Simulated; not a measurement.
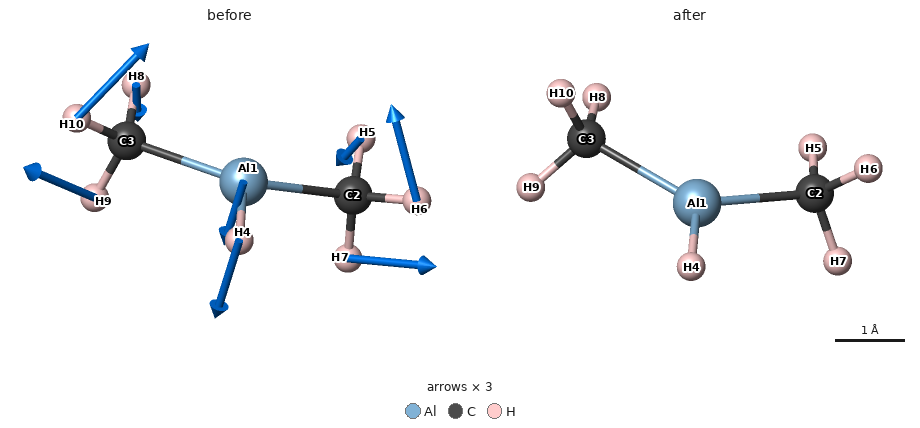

The structure of C2H7Al before (left) and after (right) a relaxation, at one scale. The blue arrows give the displacements, magnified 3 times.

A ball-and-stick model, seen from a free direction.

It is one of the separated products of a reaction.

The calculation used RKS PBE0-D4/def2-TZVP. Settings: force threshold 0.005 eV/Å; at most 200 steps.

What changed between the two?

Answer. The energy falls by 0.090 eV in 25 accepted moves (31 points after the start). The largest force component goes from 0.81 to 0.0026 eV/Å. The line search rejected the trial steps at points 9, 16, 18, 25, 27, 30 of the run, counted from 0. The atom that moves furthest after the best rigid fit is H9 (0.52 Å). Largest moves by element: H 0.52 Å, Al 0.38 Å, C 0.04 Å. Some distances before and after: Al1–C2 1.969 → 1.954 Å, Al1–H4 1.605 → 1.595 Å. Bond angles that change, for instance: C2–Al1–C3 119.7° → 123.0°, Al1–C3–H10 113.0° → 110.7°. Among other motions, groups turn about Al1–C3 by about 30°, Al1–C2 by about 30°. The run took 35 s on 4 threads of Arm Neoverse V2 (shared host).
